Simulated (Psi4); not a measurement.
Interaction calculation of Na2H3O (charge +1)

System: Na2H3O, charge +1, SMILES [OH3+].[Na][Na].
Method: CAM-B3LYP/STO-3G, RKS (Psi4 1.11).

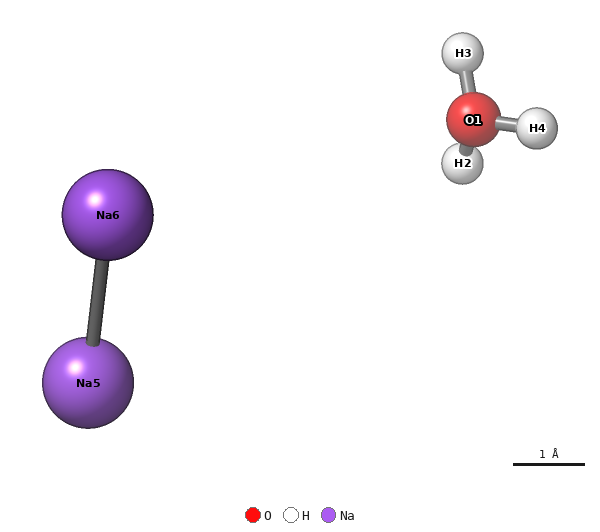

**Figure 1.** The structure as given in the input (ball-and-stick view, seen at a tilt; atoms are numbered from 1 in the order of the input). Sticks mark near contacts. Bond lengths as drawn: H–O 0.98 Å and Na–Na 2.74 Å.

## Input file (job.in)
```
memory 1.6 GB

molecule {
  1 1
  O      0.196050    -0.061020    -0.056900
  H      0.214230     0.919440     0.016470
  H     -0.413410    -0.366620    -0.765680
  H      0.003130    -0.491800     0.806120
  --
  0 1
  Na     7.132550     0.990960    -1.727970
  Na     6.367070    -1.493810    -2.582460
  symmetry c1
  no_reorient
  no_com
}

set {
  basis     STO-3G
  reference rks
}

e_tot, wfn = energy("cam-b3lyp", bsse_type='cp', return_wfn=True)
```

Hardware: 1 thread of AMD EPYC (Zen 3), 24 GiB of memory available, shared host.

Launched with:
```bash
psi4 job.in job.out -n 1
```

## What the program printed
```
Psi4 1.11 release

  //>>>>>>>>>>>>>>>>>>>>>>>>>>>>>>>>>>>//
  //   ManyBody Setup: N-Body Levels 2 //
  //<<<<<<<<<<<<<<<<<<<<<<<<<<<<<<<<<<<//

    Model chemistry "(auto)" (§A):          3
        Number of 1-body computations:      2 (nocp: 0, cp: 2, vmfc_compute: 0)
        Number of 2-body computations:      1 (nocp: 0, cp: 1, vmfc_compute: 0)

    -----------------------------------------------------------------------
                               Psi4 1.11 release

    h
    h
    h

    -----------------------------------------------------------------------

    Memory:     1.5 GiB
    Threads:    1
                ecpint, einsums, f̶o̶r̶t̶e̶, gauxc, gcp, g̶d̶m̶a̶, geometric, g̶p̶u̶_̶d̶f̶c̶c̶,
                i̶n̶t̶e̶g̶r̶a̶t̶o̶r̶x̶x̶, i̶p̶i̶, libefp, m̶d̶i̶, m̶p̶2̶d̶, m̶r̶c̶c̶, ooo,
                o̶p̶e̶n̶f̶e̶r̶m̶i̶o̶n̶p̶s̶i̶4̶, pcmsolver, p̶s̶i̶4̶f̶o̶c̶k̶c̶i̶, p̶s̶i̶x̶a̶s̶,
                p̶y̶e̶i̶n̶s̶u̶m̶s̶, r̶e̶s̶p̶, s̶i̶m̶i̶n̶t̶, s̶n̶s̶m̶p̶2̶,
                v̶2̶r̶d̶m̶_̶c̶a̶s̶s̶c̶f̶

   => Loading Basis Set <=

    Name: STO-3G
    Role: ORBITAL
    Keyword: BASIS

         ---------------------------------------------------------
                                   SCF
                              RKS Reference
                        1 Threads,   1525 MiB Core
         ---------------------------------------------------------

  ==> Geometry <==

    Molecular point group: c1
    Full point group: C1

    Geometry (in Bohr), charge = 0, multiplicity = 1:

       Center              X                  Y                   Z               Mass
    ------------   -----------------  -----------------  -----------------  -----------------
      Gh(O)           0.370480806896    -0.115311088175    -0.107525416539    15.994914619570
      Gh(H)           0.404836027857     1.737489788791     0.031123789286     1.007825032230
      Gh(H)          -0.781231677526    -0.692811392115    -1.446925499741     1.007825032230
      Gh(H)           0.005914842773    -0.929367308500     1.523346024254     1.007825032230
         NA          13.478566076134     1.872643001284    -3.265390053007    22.989769282000
         NA          12.032018521619    -2.822891783470    -4.880142129950    22.989769282000

  Running in c1 symmetry.

  Rotational constants: A =      0.19375  B =      0.00728  C =      0.00703 [cm^-1]
  Rotational constants: A =   5808.39473  B =    218.29232  C =    210.61903 [MHz]
  Nuclear repulsion =   23.395910341718920

  Charge       = 0
  Multiplicity = 1
  Electrons    = 22
  Nalpha       = 11
  Nbeta        = 11

  ==> Algorithm <==

  SCF Algorithm Type is DF.
  DIIS enabled.
  MOM disabled.
  Fractional occupation disabled.
  Guess Type is SAD.
  Energy threshold   = 1.00e-06
  Density threshold  = 1.00e-06
  Integral threshold = 1.00e-12

  ==> Primary Basis <==

  Basis Set: STO-3G
    Blend: STO-3G
    Number of shells: 16
    Number of basis functions: 26
    Number of Cartesian functions: 26
    Spherical Harmonics?: true
    Max angular momentum: 1

  ==> DFT Potential <==

   => LibXC <=

    Version 7.1.2

   => Composite Functional: CAM-B3LYP <=

    CAM-B3LYP Hyb-GGA Exchange-Correlation Functional

    Deriv               =              1
    GGA                 =           TRUE
    Meta                =          FALSE

    Exchange Hybrid     =           TRUE
    MP2 Hybrid          =          FALSE

   => Exchange Functionals <=

    0.3500         Becke 88 [omega = 0.3300]
    0.4600   Short-range recipe for B88 functional - erf [omega = 0.3300]

   => Exact (HF) Exchange <=

    0.4600            HF,LR [omega = 0.3300]
    0.1900               HF

   => Correlation Functionals <=

    0.1900   Vosko, Wilk & Nusair (VWN5)
    0.8100   Lee, Yang & Parr

   => LibXC Density Thresholds  <==

    XC_HYB_GGA_XC_CAM_B3LYP:  1.00E-14

   => Molecular Quadrature <=

    Radial Scheme          =       TREUTLER
    Pruning Scheme         =           NONE
    Nuclear Scheme         =       TREUTLER

    Blocking Scheme        =         OCTREE
    BS radius alpha        =              1
    Pruning alpha          =              1
    Radial Points          =             75
    Spherical Points       =            302
    Total Points           =         123727
    Total Blocks           =           1022
    Max Points             =            256
    Max Functions          =             24
    Weights Tolerance      =       1.00E-15

   => Loading Basis Set <=

    Name: (STO-3G AUX)
    Role: JKFIT
    Keyword: DF_BASIS_SCF

  ==> Integral Setup <==

  DFHelper Memory: AOs need 0.005 GiB; user supplied 1.075 GiB.
  SCF_SUBTYPE=INCORE selected. In-core MEM_DF algorithm will be used.
  Using in-core AOs.

  ==> MemDFJK: Density-Fitted J/K Matrices <==

    J tasked:                   Yes
    K tasked:                   Yes
    wK tasked:                  Yes
    Omega:                3.300E-01
    Memory [MiB]:              1100
    Algorithm:                 Core
    Schwarz Cutoff:           1E-12
    Mask sparsity (%):      21.3018
    Fitting Condition:        1E-10

   => Auxiliary Basis Set <=

  Basis Set: (STO-3G AUX)
    Blend: DEF2-UNIVERSAL-JKFIT
    Number of shells: 111
    Number of basis functions: 355
    Number of Cartesian functions: 427
    Spherical Harmonics?: true
    Max angular momentum: 4

  Cached 100.0% of DFT collocation blocks in 0.043 [GiB].

  Minimum eigenvalue in the overlap matrix is 3.4303225103E-01.
  Reciprocal condition number of the overlap matrix is 1.6367325365E-01.
    Using symmetric orthogonalization.

  ==> Pre-Iterations <==

  SCF Guess: Superposition of Atomic Densities via on-the-fly atomic UHF (no occupation information).

   -------------------------
    Irrep   Nso     Nmo
   -------------------------
     A         26      26
   -------------------------
    Total      26      26
   -------------------------

  ==> Iterations <==

                           Total Energy        Delta E     RMS |[F,P]|

   @DF-RKS iter SAD:  -319.49501847516552   -3.19495e+02   0.00000e+00
   @DF-RKS iter   1:  -320.18612897234698   -6.91110e-01   3.87502e-03 DIIS/ADIIS
   @DF-RKS iter   2:  -320.19174354808865   -5.61458e-03   1.88423e-03 DIIS/ADIIS
   @DF-RKS iter   3:  -320.19264144964779   -8.97902e-04   1.17829e-04 DIIS/ADIIS
   @DF-RKS iter   4:  -320.19264560426740   -4.15462e-06   3.79332e-06 DIIS
   @DF-RKS iter   5:  -320.19264561127272   -7.00533e-09   2.14630e-07 DIIS
  Energy and wave function converged.

  ==> Post-Iterations <==

   Electrons on quadrature grid:
      Ntotal   =   21.9999999976 ; deviation = -2.415e-09

    Orbital Energies [Eh]
    ---------------------

    Doubly Occupied:

       1A    -38.160042     2A    -38.159823     3A     -2.122062
       4A     -2.121770     5A     -0.995992     6A     -0.995990
       7A     -0.995299     8A     -0.994955     9A     -0.994953
      10A     -0.988565    11A      0.152744

    Virtual:

      12A      0.378534    13A      0.464430    14A      0.574340
      15A      0.617146    16A      0.617147    17A      0.702189
      18A      0.702190    19A      0.920931    20A      0.940993
      21A      0.942113    22A      1.493013    23A      2.664811
      24A      3.269300    25A      3.272260    26A     31.376391

    Final Occupation by Irrep:
              A
    DOCC [    11 ]
    NA   [    11 ]
    NB   [    11 ]

  @DF-RKS Final Energy:  -320.19264561127272

   => Energetics <=

    Nuclear Repulsion Energy =             23.3959103417189205
    One-Electron Energy =                -499.5144287888655867
    Two-Electron Energy =                 177.5413584031053063
    DFT Exchange-Correlation Energy =     -21.6154855672314206
    Empirical Dispersion Energy =           0.0000000000000000
    VV10 Nonlocal Energy =                  0.0000000000000000
    Total Energy =                       -320.1926456112727237

Computation Completed

Properties will be evaluated at   0.000000,   0.000000,   0.000000 [a0]

Properties computed using the SCF density matrix

 Multipole Moments:

 ------------------------------------------------------------------------------------
     Multipole            Electronic (a.u.)      Nuclear  (a.u.)        Total (a.u.)
 ------------------------------------------------------------------------------------

 L = 1.  Multiply by 2.5417464519 to convert [e a0] to [Debye]
 Dipole X            :       -280.6164305          280.6164306            0.0000001
 Dipole Y            :         10.4527366          -10.4527366           -0.0000000
 Dipole Z            :         89.6008540          -89.6008540           -0.0000000
 Magnitude           :                                                    0.0000001

 ------------------------------------------------------------------------------------

	total time  =          2 seconds =       0.03 minutes

    Psi4 run time: 0:00:02.26

    -----------------------------------------------------------------------
                               Psi4 1.11 release

    h
    h
    h

    -----------------------------------------------------------------------

    Memory:     1.5 GiB
    Threads:    1
                ecpint, einsums, f̶o̶r̶t̶e̶, gauxc, gcp, g̶d̶m̶a̶, geometric, g̶p̶u̶_̶d̶f̶c̶c̶,
                i̶n̶t̶e̶g̶r̶a̶t̶o̶r̶x̶x̶, i̶p̶i̶, libefp, m̶d̶i̶, m̶p̶2̶d̶, m̶r̶c̶c̶, ooo,
                o̶p̶e̶n̶f̶e̶r̶m̶i̶o̶n̶p̶s̶i̶4̶, pcmsolver, p̶s̶i̶4̶f̶o̶c̶k̶c̶i̶, p̶s̶i̶x̶a̶s̶,
                p̶y̶e̶i̶n̶s̶u̶m̶s̶, r̶e̶s̶p̶, s̶i̶m̶i̶n̶t̶, s̶n̶s̶m̶p̶2̶,
                v̶2̶r̶d̶m̶_̶c̶a̶s̶s̶c̶f̶

  ==> Geometry <==

    Molecular point group: c1
    Full point group: C1

    Geometry (in Bohr), charge = 1, multiplicity = 1:

       Center              X                  Y                   Z               Mass
    ------------   -----------------  -----------------  -----------------  -----------------
         O            0.370480806896    -0.115311088175    -0.107525416539    15.994914619570
         H            0.404836027857     1.737489788791     0.031123789286     1.007825032230
         H           -0.781231677526    -0.692811392115    -1.446925499741     1.007825032230
         H            0.005914842773    -0.929367308500     1.523346024254     1.007825032230
      Gh(NA)         13.478566076134     1.872643001284    -3.265390053007    22.989769282000
      Gh(NA)         12.032018521619    -2.822891783470    -4.880142129950    22.989769282000

  Running in c1 symmetry.

  Rotational constants: A =      0.19375  B =      0.00728  C =      0.00703 [cm^-1]
  Rotational constants: A =   5808.39473  B =    218.29232  C =    210.61903 [MHz]
  Nuclear repulsion =   13.886771327638799

  Charge       = 1
  Multiplicity = 1
  Electrons    = 10
  Nalpha       = 5
  Nbeta        = 5

  ==> Iterations <==

                           Total Energy        Delta E     RMS |[F,P]|

   @DF-RKS iter SAD:   -75.39767239814682   -7.53977e+01   0.00000e+00
   @DF-RKS iter   1:   -75.63948450450640   -2.41812e-01   5.41550e-03 DIIS/ADIIS
   @DF-RKS iter   2:   -75.64899318103862   -9.50868e-03   2.39942e-03 DIIS/ADIIS
   @DF-RKS iter   3:   -75.65120482363906   -2.21164e-03   3.85360e-04 DIIS/ADIIS
   @DF-RKS iter   4:   -75.65125969936042   -5.48757e-05   5.65241e-06 DIIS
   @DF-RKS iter   5:   -75.65125971104921   -1.16888e-08   2.50246e-07 DIIS
  Energy and wave function converged.

  ==> Post-Iterations <==

   Electrons on quadrature grid:
      Ntotal   =   10.0000011884 ; deviation = 1.188e-06

    Final Occupation by Irrep:
              A
    DOCC [     5 ]
    NA   [     5 ]
    NB   [     5 ]

  @DF-RKS Final Energy:   -75.65125971104921

   => Energetics <=

    Nuclear Repulsion Energy =             13.8867713276387992
    One-Electron Energy =                -126.8733348263778851
    Two-Electron Energy =                  44.1337888354724299
    DFT Exchange-Correlation Energy =      -6.7984850477825525
    Empirical Dispersion Energy =           0.0000000000000000
    VV10 Nonlocal Energy =                  0.0000000000000000
    Total Energy =                        -75.6512597110492067

Computation Completed

Properties will be evaluated at   0.000000,   0.000000,   0.000000 [a0]

Properties computed using the SCF density matrix

 Multipole Moments:

 ------------------------------------------------------------------------------------
     Multipole            Electronic (a.u.)      Nuclear  (a.u.)        Total (a.u.)
 ------------------------------------------------------------------------------------

 L = 1.  Multiply by 2.5417464519 to convert [e a0] to [Debye]
 Dipole X            :         -3.0050180            2.5933656           -0.4116523
 Dipole Y            :          0.9354035           -0.8071776            0.1282259
 Dipole Z            :          0.8720644           -0.7526590            0.1194054
 Magnitude           :                                                    0.4473893

 ------------------------------------------------------------------------------------

	total time  =          1 seconds =       0.02 minutes

    Psi4 run time: 0:00:01.65

    -----------------------------------------------------------------------
                               Psi4 1.11 release

    h
    h
    h

    -----------------------------------------------------------------------

    Memory:     1.5 GiB
    Threads:    1
                ecpint, einsums, f̶o̶r̶t̶e̶, gauxc, gcp, g̶d̶m̶a̶, geometric, g̶p̶u̶_̶d̶f̶c̶c̶,
                i̶n̶t̶e̶g̶r̶a̶t̶o̶r̶x̶x̶, i̶p̶i̶, libefp, m̶d̶i̶, m̶p̶2̶d̶, m̶r̶c̶c̶, ooo,
                o̶p̶e̶n̶f̶e̶r̶m̶i̶o̶n̶p̶s̶i̶4̶, pcmsolver, p̶s̶i̶4̶f̶o̶c̶k̶c̶i̶, p̶s̶i̶x̶a̶s̶,
                p̶y̶e̶i̶n̶s̶u̶m̶s̶, r̶e̶s̶p̶, s̶i̶m̶i̶n̶t̶, s̶n̶s̶m̶p̶2̶,
                v̶2̶r̶d̶m̶_̶c̶a̶s̶s̶c̶f̶

  ==> Geometry <==

    Molecular point group: c1
    Full point group: C1

    Geometry (in Bohr), charge = 1, multiplicity = 1:

       Center              X                  Y                   Z               Mass
    ------------   -----------------  -----------------  -----------------  -----------------
         O            0.370480806896    -0.115311088175    -0.107525416539    15.994914619570
         H            0.404836027857     1.737489788791     0.031123789286     1.007825032230
         H           -0.781231677526    -0.692811392115    -1.446925499741     1.007825032230
         H            0.005914842773    -0.929367308500     1.523346024254     1.007825032230
         NA          13.478566076134     1.872643001284    -3.265390053007    22.989769282000
         NA          12.032018521619    -2.822891783470    -4.880142129950    22.989769282000

  Running in c1 symmetry.

  Rotational constants: A =      0.19375  B =      0.00728  C =      0.00703 [cm^-1]
  Rotational constants: A =   5808.39473  B =    218.29232  C =    210.61903 [MHz]
  Nuclear repulsion =   55.329753381038657

  Charge       = 1
  Multiplicity = 1
  Electrons    = 32
  Nalpha       = 16
  Nbeta        = 16

  ==> Iterations <==

                           Total Energy        Delta E     RMS |[F,P]|

   @DF-RKS iter SAD:  -394.89269074528096   -3.94893e+02   0.00000e+00
   @DF-RKS iter   1:  -395.82656913230346   -9.33878e-01   6.65501e-03 DIIS/ADIIS
   @DF-RKS iter   2:  -395.27874099161164    5.47828e-01   1.28700e-02 DIIS/ADIIS
   @DF-RKS iter   3:  -395.83795149832997   -5.59211e-01   4.56626e-03 DIIS/ADIIS
   @DF-RKS iter   4:  -395.84064508338275   -2.69359e-03   3.11536e-03 DIIS/ADIIS
   @DF-RKS iter   5:  -395.84059660166542    4.84817e-05   3.20477e-03 DIIS/ADIIS
   @DF-RKS iter   6:  -395.84072292236289   -1.26321e-04   3.25209e-03 DIIS/ADIIS
   @DF-RKS iter   7:  -395.84049073970334    2.32183e-04   3.23807e-03 DIIS/ADIIS
   @DF-RKS iter   8:  -395.84051041215622   -1.96725e-05   3.23073e-03 DIIS/ADIIS
   @DF-RKS iter   9:  -395.29757152336254    5.42939e-01   1.16921e-02 DIIS/ADIIS
   @DF-RKS iter  10:  -395.29729872771566    2.72796e-04   1.17197e-02 DIIS/ADIIS
   @DF-RKS iter  11:  -395.29926237823514   -1.96365e-03   1.14887e-02 DIIS/ADIIS
   @DF-RKS iter  12:  -395.30242605190881   -3.16367e-03   1.13486e-02 DIIS/ADIIS
   @DF-RKS iter  13:  -395.43282977241967   -1.30404e-01   1.42780e-02 DIIS/ADIIS
   @DF-RKS iter  14:  -395.39567058021470    3.71592e-02   1.45213e-02 DIIS/ADIIS
   @DF-RKS iter  15:  -395.84977720133048   -4.54107e-01   6.13236e-03 DIIS/ADIIS
   @DF-RKS iter  16:  -395.88897812699588   -3.92009e-02   8.22095e-04 DIIS/ADIIS
   @DF-RKS iter  17:  -395.88878734017186    1.90787e-04   7.39061e-04 DIIS/ADIIS
   @DF-RKS iter  18:  -395.88873313935903    5.42008e-05   8.26395e-04 DIIS/ADIIS
   @DF-RKS iter  19:  -395.88955123601164   -8.18097e-04   1.17443e-04 DIIS/ADIIS
   @DF-RKS iter  20:  -395.88956835624612   -1.71202e-05   1.61308e-05 DIIS
   @DF-RKS iter  21:  -395.88956866609612   -3.09850e-07   3.41119e-06 DIIS
   @DF-RKS iter  22:  -395.88956868037826   -1.42821e-08   6.09184e-07 DIIS
  Energy and wave function converged.

  ==> Post-Iterations <==

   Electrons on quadrature grid:
      Ntotal   =   32.0000012257 ; deviation = 1.226e-06

    Orbital Energies [Eh]
    ---------------------

    Doubly Occupied:

       1A    -38.361199     2A    -38.359967     3A    -19.328965
       4A     -2.314582     5A     -2.313618     6A     -1.353516
       7A     -1.188705     8A     -1.188157     9A     -1.188073
      10A     -1.186866    11A     -1.186771    12A     -1.182050
      13A     -0.817292    14A     -0.817182    15A     -0.587062
      16A      0.005356

    Virtual:

      17A      0.052495    18A      0.225745    19A      0.232724
      20A      0.232819    21A      0.407311    22A      0.450022
      23A      0.450484    24A      0.534393    25A      0.534851
      26A      0.742175

    Final Occupation by Irrep:
              A
    DOCC [    16 ]
    NA   [    16 ]
    NB   [    16 ]

  @DF-RKS Final Energy:  -395.88956868037826

   => Energetics <=

    Nuclear Repulsion Energy =             55.3297533810386568
    One-Electron Energy =                -660.1220205281181279
    Two-Electron Energy =                 237.3640395681060227
    DFT Exchange-Correlation Energy =     -28.4613411014048268
    Empirical Dispersion Energy =           0.0000000000000000
    VV10 Nonlocal Energy =                  0.0000000000000000
    Total Energy =                       -395.8895686803782610

Computation Completed

Properties will be evaluated at   0.000000,   0.000000,   0.000000 [a0]

Properties computed using the SCF density matrix

 Multipole Moments:

 ------------------------------------------------------------------------------------
     Multipole            Electronic (a.u.)      Nuclear  (a.u.)        Total (a.u.)
 ------------------------------------------------------------------------------------

 L = 1.  Multiply by 2.5417464519 to convert [e a0] to [Debye]
 Dipole X            :       -277.6691795          283.2097962            5.5406167
 Dipole Y            :         11.1456451          -11.2599142           -0.1142692
 Dipole Z            :         88.5839516          -90.3535130           -1.7695614
 Magnitude           :                                                    5.8174598

 ------------------------------------------------------------------------------------

	total time  =          6 seconds =       0.10 minutes

    Psi4 run time: 0:00:05.43

  //>>>>>>>>>>>>>>>>>>>>>>>>>>>>>>>>>>>//
  //          ManyBody Results         //
  //<<<<<<<<<<<<<<<<<<<<<<<<<<<<<<<<<<<//

   ==> N-Body: Counterpoise Corrected (CP) energies <==

              MC n-Body  Total Energy            Interaction Energy                          N-body Contribution to Interaction Energy
                         [Eh]                    [Eh]                  [kcal/mol]            [Eh]                  [kcal/mol]
              §A  1        N/A                   0.000000000000        0.000000000000        0.000000000000        0.000000000000
     FULL/RTN §A  2        N/A                  -0.045663358056      -28.654189784852       -0.045663358056      -28.654189784852

   MC Legend: §A: "(auto)"

    Psi4 run time: 0:00:11.58

[set-up sections that repeat, and orbital energies of the middle runs, are left out above]
```

## Summary

- outcome: converged
- basis functions: 26
- wall time: 13 s
- peak memory: 0.26 GiB
